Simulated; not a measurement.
## Electronic structure of FH$_{2}$NSn (SMILES [NH2][Sn][F]) in real space

Input file:

```
crystal:
  periodic: [false, false, false]
  atoms:
    - symbol: F
      position_ang: [1.107019, -1.417375, -0.787762]
    - symbol: N
      position_ang: [0.443297, 0.805773, 0.982471]
    - symbol: Sn
      position_ang: [0.767012, -1.223783, 1.168995]
    - symbol: H
      position_ang: [0.504616, 1.274358, 0.070300]
    - symbol: H
      position_ang: [0.210957, 1.468906, 1.729486]
basis:
  gaussian:
    orbitals: def2-TZVPD
hamiltonian:
  xc: pbe0
output: {forces: true, orbitals: {seedname: orbitals}}
```

Command:

```sh
dft run input.yaml --threads 1 --pin off --max-ram 2610MiB --events-out events.jsonl --progress --plain --runs-dir runs
```

Geometry: BLYP-D3(BJ)/def2-SVP; core potentials replace the inner electrons of Sn.

All numbers below come from isolated molecule in a Gaussian basis; Kohn-Sham density functional theory, functional PBE0.

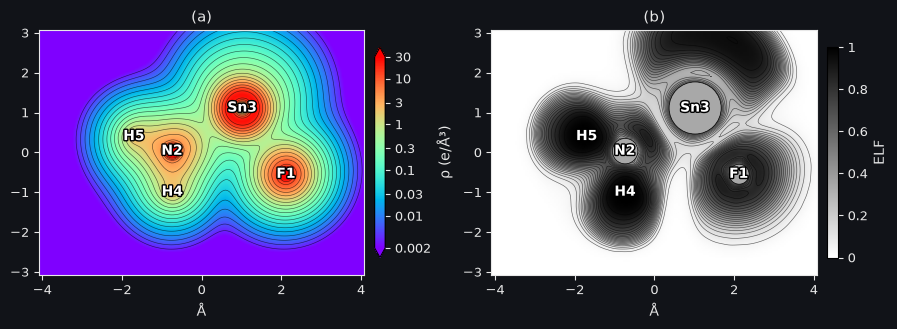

Figure 1. (a) electron density; (b) electron localisation function on the molecular plane. Grey discs cover the atomic cores in the ELF map.

**What do the fields say about this system?**

- The plane passes through F, N, Sn and H nuclei.
- Sn–F (2.00 Å): ρ at the midpoint is about 0.71 e/Å³; the ELF peaks at about 0.85 in the valence shell of F, 0.6 Å from its nucleus, and drops to about 0.15 between the two atoms.
- Sn–N (2.06 Å): the density is about 0.71 e/Å³ at the midpoint; the ELF peaks at about 0.90 in the valence shell of N, 0.6 Å from its nucleus, and drops to about 0.15 between the two atoms.
- N–H (1.03 Å): ρ at the midpoint is about 2.8 e/Å³; the ELF climbs to about 1 towards the hydrogen, as it does in any bond to H: an ordinary covalent bond to hydrogen.
- The ELF also peaks beside F1, away from the bonds: lone-pair regions.

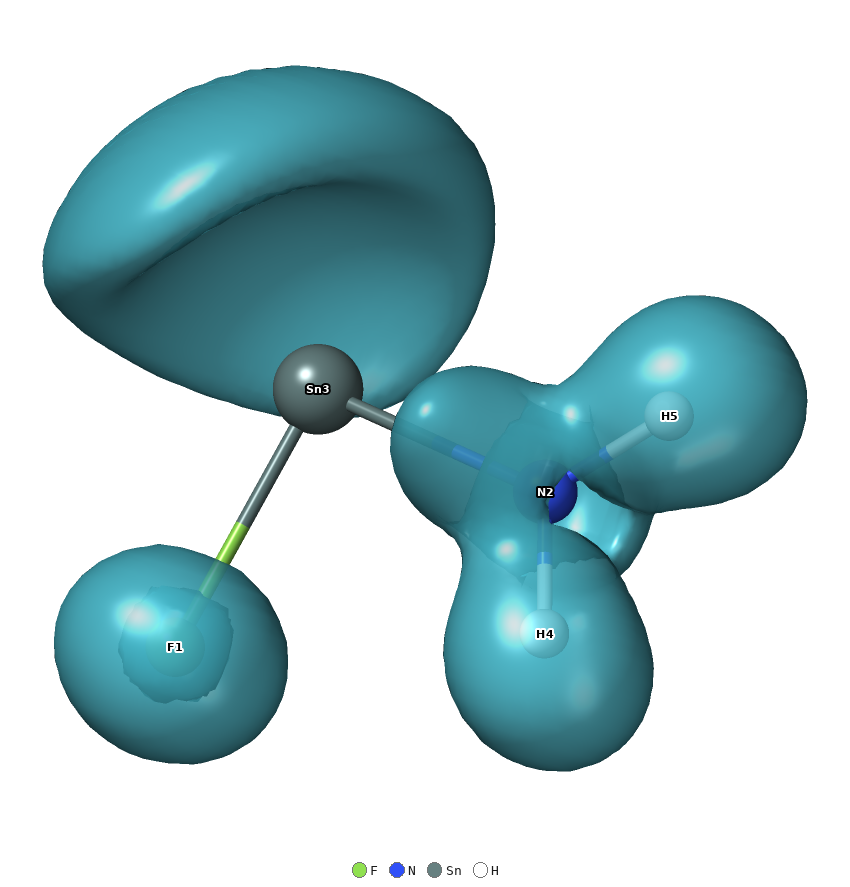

Figure 2. Isosurface of the ELF at 0.75 (cyan), seen at a tilt. Only the valence region is drawn (cores and ρ < 0.01 e/Å³ removed).

**Identify the bonds, lone pairs and shells in this picture.**

The surface consists of one lobe on Sn, pointing away from the bonds (lone pairs), one region wrapped around F (its valence shell) and one joined region spread over several atoms (H, N), in which their bonds and any lone pairs are merged.

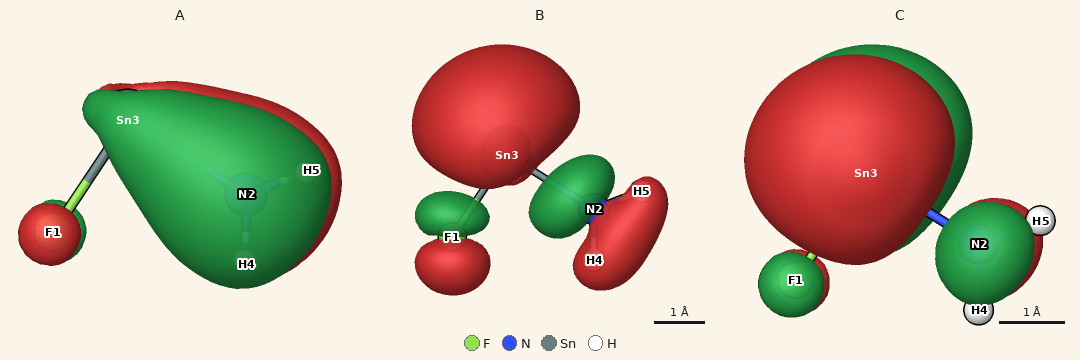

Figure 3. Three frontier orbitals at ±0.08 Å⁻³ᐟ² (green and red are the two phases), in no order.

**Order the three orbitals by energy and name them.**

B is the HOMO−1 (−7.92 eV). Its weight (Hirshfeld) is mainly on Sn3 (about 65 %), N2 (about 15 %) and F1 (about 15 %); it is symmetric in the molecular plane (an in-plane orbital: σ, lone-pair or in-plane π type). A is the HOMO (−7.47 eV). By Hirshfeld shares it lies mainly on N2 (about 70 %) and Sn3 (about 15 %); it changes sign across the molecular plane (π type). C is the LUMO (−2.12 eV). It lies mainly on Sn3 (about 85 %) and N2 (about 10 %); it changes sign across the molecular plane (π type).

**What is the HOMO–LUMO gap?**

5.35 eV between the orbital energies.

The run behind this (5 atoms in its input) took 2.8 s of wall time on one thread of Intel Xeon 6975P-C (Granite Rapids). The host was shared, and the program was a development build.
